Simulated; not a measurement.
# Electrostatic potential of F/Ir(111)

A slab of F/Ir(111) between vacuum on both sides (PBE, 6 × 6 k-points in the plane). The curve is the electrostatic potential energy of an electron, averaged over planes parallel to the surface; zero is the Fermi level.

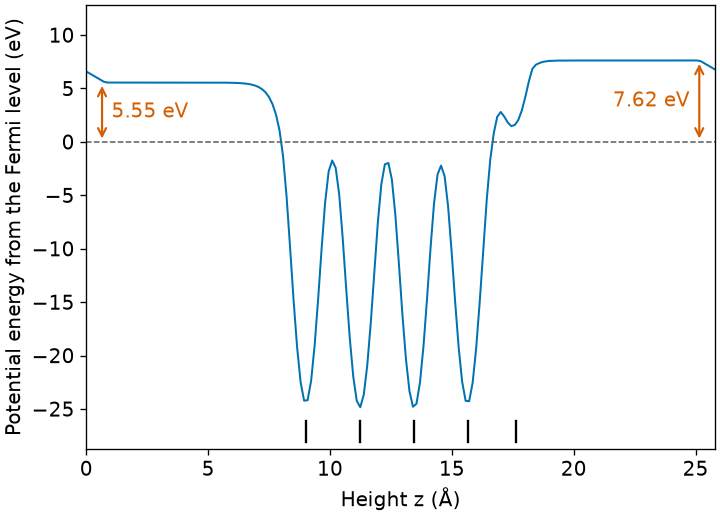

Away from the slab the potential is flat, and its height above the Fermi level is the work function: 7.62 eV on the upper face and 5.55 eV on the lower one. The difference of 2.07 eV is the step that the slab's dipole makes between its two sides. The kink at the cell's edge is the counter-step of the dipole correction. The ticks at the foot mark the five atomic layers, the adsorbate among them, 8.6 Å from the first to the last. There is one F atom to 12.8 Å² of surface. F sits on the upper face alone, in fcc hollows; whether it would rather sit elsewhere isn't told here. The lower face is bare. Near the atoms the curve depends on how their cores are smoothed; only its flat parts count here. With so few layers the work function can still change by about a tenth of an eV as the slab grows.

Values given without a source come from calculations.

Measured cost: 8.8 min on 4 threads of Intel Xeon Platinum 8375C at 2.90GHz (Ice Lake), shared host (relaxation of atoms and DOS, PBE, Ir8F, 18 atoms, k-mesh 6×6×1, cutoff 420 eV).
